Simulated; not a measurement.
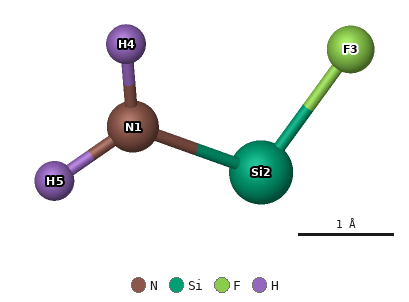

The structure (ball-and-stick view, seen at a tilt; atoms are numbered from 1 in the order of the input). Bond lengths as drawn: F–Si 1.62 Å, H–N 1.01 Å and N–Si 1.70 Å.

Run report: SiNH2F, single-point calculation

SiNH2F, computed with PBE/def2-TZVP, RKS.

The geometry comes from this level: PBE0-D4/def2-TZVP.

Input file
```yaml
crystal:
  periodic: [false, false, false]
  atoms:
    - {symbol: "N", position_ang: [-0.421300, 0.240100, -0.331100]}
    - {symbol: Si, position_ang: [0.136100, -1.133600, 0.505100]}
    - {symbol: F, position_ang: [1.565400, -0.548800, 1.001500]}
    - {symbol: H, position_ang: [0.085400, 1.109600, -0.420900]}
    - {symbol: H, position_ang: [-1.315700, 0.259100, -0.796000]}
basis:
  gaussian:
    orbitals: def2-TZVP
hamiltonian:
  xc: pbe
accuracy: high
output: {orbitals: {seedname: orbitals}}
```

Hardware: 1 thread of AMD EPYC (Zen 3), 192 GiB of memory available, shared host.

Command:
```bash
dft run in.yaml --threads 1 --pin off --max-ram 2610MiB --events-out events.jsonl --progress --plain --runs-dir runs
```

The program's output
```
Functional definition: PBE
  name "PBE"
  parameter kappa = 0.804
  parameter beta = 0.06672455060314922
  exchange = pbe_x(kappa = kappa, mu = beta*pi^2/3)
  correlation = pbe_c(beta = beta)
1860 factors; integrals over basis functions are off by at most 3.9e-9 eV
mean field evaluation 1: about -12101.5236 eV, gradient 7.9e1 eV
mean field evaluation 2: about -12049.9988 eV, gradient 1.5e2 eV
mean field evaluation 4: about -12111.8547 eV, gradient 2.1e1 eV
mean field evaluation 8: about -12112.5555 eV, gradient 2.5e-1 eV
mean field evaluation 16: about -12112.5556 eV, gradient 1.1e-4 eV
mean field -12112.55558639 eV, -445.1282076147 hartree, gradient 1.2e-8 eV, S^2 0.000000; 0 other end points of the search recorded, 0 dependent functions left out
reference -12112.55558936 eV, -445.1282077240 hartree; 16, 16 occupied and 95, 95 virtual orbitals, 1860 factors
Total energy: -12112.55558936 eV, -445.1282077240 hartree
```

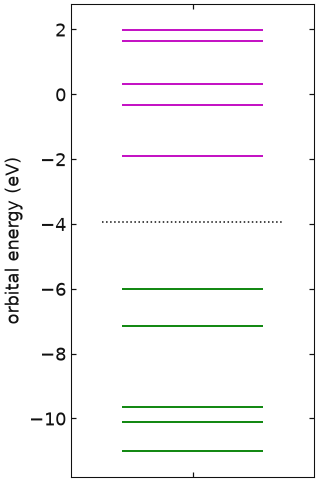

Orbital energies near the frontier; the dotted line parts filled from empty levels, and levels within 0.02 eV of each other stand side by side. Highest filled −5.99 eV, lowest empty −1.91 eV, 4.08 eV apart.

Summary

| quantity | value |
| --- | --- |
| outcome | converged |
| total energy | −445.128208 hartree |
| basis functions | 111 |
| SCF solution under orbital rotations | stable |
| HOMO | −5.99 eV |
| LUMO | −1.91 eV |
| wall time | 5.4 s |
| peak memory | 0.26 GiB |
